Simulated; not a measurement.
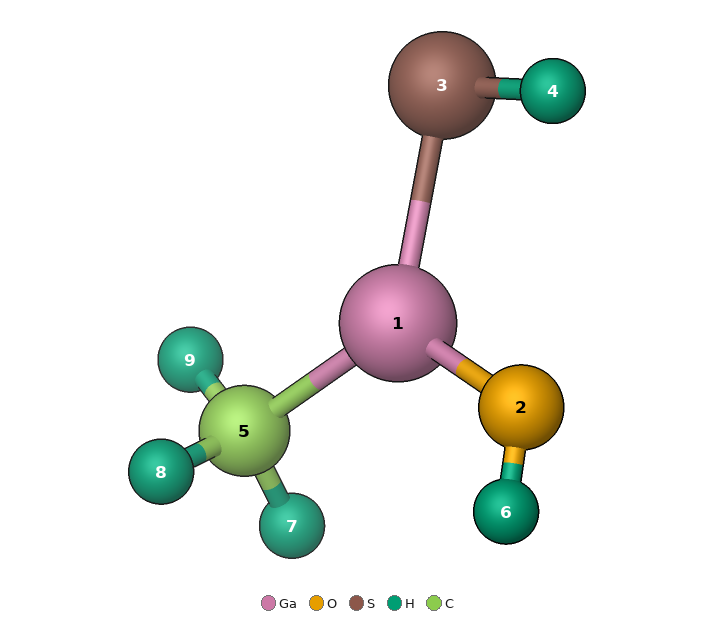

Numbered structure. Computed geometry: PBE0-D4/def2-TZVP optimisation.

What are the angles O2–Ga1–S3, O2–Ga1–C5, S3–Ga1–C5, Ga1–O2–H6, Ga1–S3–H4, Ga1–C5–H7, Ga1–C5–H8, Ga1–C5–H9?

```csv
angle,degrees
O2–Ga1–S3,111.2
O2–Ga1–C5,123.8
S3–Ga1–C5,125.0
Ga1–O2–H6,114.2
Ga1–S3–H4,92.3
Ga1–C5–H7,110.3
Ga1–C5–H8,110.0
Ga1–C5–H9,110.9
```

Run time: the PBE0-D4/def2-TZVP run behind this (9 atoms in its input) took 1.8 min of wall time on 4 threads of AMD EPYC. The host was shared, so the time is rough. The program was a development build.
